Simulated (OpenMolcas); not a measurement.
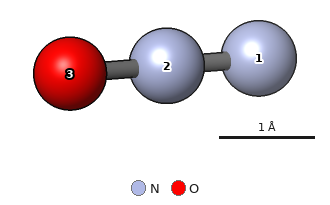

Figure 1. The input geometry (ball-and-stick view, seen at a tilt; atoms are numbered from 1 in the order of the input). Bond lengths as drawn: N–N 1.12 Å and N–O 1.17 Å.

Single-point calculation of N₂O (part 1 of 2)

- system: N₂O
- method: CASPT2/ANO-R1, sfX2C (OpenMolcas 26.06)

The geometry comes from this level: PBE0-D4/def2-TZVP.

## Input
```
&gateway
 basisset
 N.ANO-R1....
 N1 -0.511700 1.001300 -0.167900 angstrom
 N2 -0.008400 0.016500 -0.002800 angstrom
 End of Basis
 basisset
 O.ANO-R1....
 O3 0.520100 -1.017800 0.170700 angstrom
 End of Basis
 finite
 rx2c

&seward

&rasscf
 fileorb
 $CurrDir/step2.RasOrb
 spin
 1
 nactel
 2 0 0
 inactive
 10
 ras2
 2
 orblisting
 Nothing

&caspt2
 ipea
 0.25
 shift
 0.2
 properties
```

Hardware: 1 thread of Intel Xeon @ 2.50GHz (Skylake/Cascade Lake), 176 GiB of memory available, shared host.

Launch command:
```bash
export MOLCAS_MEM=1860
pymolcas step4.inp > step4.log
```

## Log
```
--- Start Module: gateway ---

                                              &GATEWAY

                       available to each process: 1.9 GB of memory, 1 thread

++    Symmetry information:
      ---------------------

                    Character Table for C1

                             E
                    a        1  x, y, xy, Rz, z, xz, Ry, yz, Rx, I
--

++    Basis set information:
      ----------------------

      Basis set label: N.ANO-R...3S2P1D.

      Electronic valence basis set:
      ------------------
      Associated Effective Charge   7.000000 au
      Associated Actual Charge      7.000000 au
      Nuclear Model: Finite nucleus - Gaussian distribution
        Gaussian exponent, Xi/bohr**(-2):  6.28656E+08

      Shell  nPrim  nBasis  Cartesian Spherical Contaminant
         s      13       3        X
         p       8       2        X
         d       4       1                 X

      Basis set label: O.ANO-R...3S2P1D.

      Electronic valence basis set:
      ------------------
      Associated Effective Charge   8.000000 au
      Associated Actual Charge      8.000000 au
      Nuclear Model: Finite nucleus - Gaussian distribution
        Gaussian exponent, Xi/bohr**(-2):  5.86314E+08

      Shell  nPrim  nBasis  Cartesian Spherical Contaminant
         s      13       3        X
         p       8       2        X
         d       4       1                 X
--

++    Molecular structure info:
      -------------------------

                    ************************************************
                    **** Cartesian Coordinates / bohr, angstrom ****
                    ************************************************

     Center  Label                x              y              z                     x              y              z
        1      N1              -0.966973       1.892183      -0.317285             -0.511700       1.001300      -0.167900
        2      N2              -0.015874       0.031180      -0.005291             -0.008400       0.016500      -0.002800
        3      O3               0.982847      -1.923363       0.322576              0.520100      -1.017800       0.170700

                    ***************************************
                    *    InterNuclear Distances / bohr    *
                    ***************************************

               1 N1            2 N2            3 O3
    1 N1       0.000000
    2 N2       2.113116        0.000000
    3 O3       4.332391        2.219275        0.000000

                    *******************************************
                    *    InterNuclear Distances / angstrom    *
                    *******************************************

               1 N1            2 N2            3 O3
    1 N1       0.000000
    2 N2       1.118213        0.000000
    3 O3       2.292602        1.174390        0.000000

                    **************************************
                    *    Valence Bond Angles / degree    *
                    **************************************
                          Atom centers                 Phi
                      1 N1       2 N2       3 O3       179.99
--

            Nuclear Potential Energy             61.34786172 au

--- Stop Module: gateway /rc=_RC_ALL_IS_WELL_ ---

--- Start Module: seward ---

                                              &SEWARD

                       available to each process: 1.9 GB of memory, 1 thread

               SEWARD will generate:
                  Multipole Moment integrals up to order  2
                  Kinetic Energy integrals
                  Nuclear Attraction integrals (finite nuclei - Gaussian type)
                  One-Electron Hamiltonian integrals
                  Velocity integrals
                  Relativistic X2C integrals
                  Orbital angular momentum around (  0.0445  -0.0871   0.0146 )
                  Velocity quadrupole around (  0.0445  -0.0871   0.0146 )
                  Atomic mean-field integrals
                  Two-Electron Repulsion integrals

                   Integrals are discarded if absolute value <: 1.00E-14
                   Integral cutoff threshold is set to       <: 1.00E-16

            Nuclear Potential Energy             61.34786172 au

      Basis set specifications :
      Symmetry species         a
      Basis functions           42

--- Stop Module: seward /rc=_RC_ALL_IS_WELL_ ---
--- Module seward spent 2 seconds ---

--- Start Module: rasscf ---

                                              &RASSCF

                       available to each process: 1.9 GB of memory, 1 thread

      Header of the ONEINT file:
      --------------------------

      OrdInt status: non-squared

      Cartesian coordinates in angstrom:
      -----------------------------------------------------
      No.  Label        X            Y            Z
      -----------------------------------------------------
       1   N1        -0.51170000   1.00130000  -0.16790000
       2   N2        -0.00840000   0.01650000  -0.00280000
       3   O3         0.52010000  -1.01780000   0.17070000
      -----------------------------------------------------
      Nuclear repulsion energy =   61.34786172

++    Wave function specifications:
      -----------------------------

      Number of closed shell electrons          20
      Number of electrons in active shells       2
      Max number of holes in RAS1 space          0
      Max nr of electrons in RAS3 space          0
      Number of inactive orbitals               10
      Number of active orbitals                  2
      Number of secondary orbitals              30
      Spin quantum number                      0.0
      State symmetry                             1
--

++    Orbital specifications:
      -----------------------

      Symmetry species                           1
                                                 a
      Frozen orbitals                            0
      Inactive orbitals                         10
      Active orbitals                            2
      RAS1 orbitals                              0
      RAS2 orbitals                              2
      RAS3 orbitals                              0
      Secondary orbitals                        30
      Deleted orbitals                           0
      Number of basis functions                 42
--

++    CI expansion specifications:
      ----------------------------

      Number of CSFs                             3
      Number of spin combinations                3
      Number of determinants                     4
      Number of root(s) required                 1
      Root chosen for geometry opt.              1
      CI root used                               1

      highest root included in the CI            1
      max. size of the explicit Hamiltonian      3
--

++    Optimization specifications:
      ----------------------------

      RASSCF algorithm: Conventional
      Maximum number of macro iterations       200
      Maximum number of SX iterations          100
      Threshold for RASSCF energy            1.000E-08
      Threshold for max MO rotation          1.000E-01
      Threshold for max BLB element          1.000E-04
      Level shift parameter                  5.000E-01
      Make Quasi-Newton update
--

      The MO-coefficients are taken from the file:
      step2.RasOrb
      Title: RASSCF average (pseudo-natural) orbitals

      Total molecular charge    0.00

      ************************************************************************************************************************
      *                                            Wave function control section                                             *
      ************************************************************************************************************************

                                         RASSCF iterations: Energy and convergence statistics
                                         ----------------------------------------------------

          iter iter root      energy       change     param      element    value   shift minimum  type update hh:mm:ss
 Nr of preliminary CI iterations:   1
        1   1    3    1  -183.87386096    0.00E+00   3.23E-05   10  14 1 -4.24E-05   0.00   0.00    SX    NO    0:00:00
        2   1    4    1  -183.87386097   -3.06E-09  -1.51E-05    8  17 1  1.53E-05   0.00   0.00    SX    NO    0:00:00
        3   1    4    1  -183.87386097    5.37E-10   2.56E-05   10  14 1 -3.37E-05   0.00   0.00    SX    NO    0:00:00
        4   1    4    1  -183.87386097   -1.00E-09  -1.28E-05   10  14 1  1.68E-05   0.00   0.00    SX    NO    0:00:00
      Convergence after  4 iterations
        5   1    4    1  -183.87386097    3.58E-10  -1.28E-05   10  14 1 -2.93E-05   0.00   0.00    SX    NO    0:00:00

      ************************************************************************************************************************
                                                      Wave function printout:
                       occupation of active orbitals, and spin coupling of open shells (u,d: Spin up or down)
      ************************************************************************************************************************

      Note: transformation to natural orbitals
      has been made, which may change the order of the CSFs.

      printout of CI-coefficients larger than  0.05 for root  1
      energy=    -183.873861
      conf/sym  11     Coeff  Weight
             1  20   0.98301 0.96630
             3  02  -0.18356 0.03370

      Natural orbitals and occupation numbers for root  1
      sym 1:   1.932608   0.067392

      ************************************************************************************************************************
      *                                                    Final results                                                     *
      ************************************************************************************************************************

++    Final optimization conditions:
      ------------------------------

      Average CI energy                            -183.87386097
      RASSCF energy for state  1                   -183.87386097
      Super-CI energy                                -0.00000000
      RASSCF energy change                            0.00000000
      Max change in MO coefficients              -9.316E-06
      Max non-diagonal density matrix element    -1.279E-05
      Maximum BLB matrix element                 -2.932E-05
      (orbital pair  10,  14 in symmetry   1)
      Norm of electronic gradient            4.194E-05
--

      Final state energy(ies):
      ------------------------

::    RASSCF root number  1 Total energy:   -183.87386097
      Von Neumann Entropy (Root   1) =  0.21260

      Mulliken population analysis for root number:  1
      -----------------------------------------------

++    Molecular charges:
      ------------------

      Mulliken charges per centre
      ---------------------------
```

The OpenMolcas run behind this (3 atoms in its input) took 4.8 s of wall time on one thread of Intel Xeon Platinum 8259CL (Skylake/Cascade Lake). The machine was shared, so the time is rough.
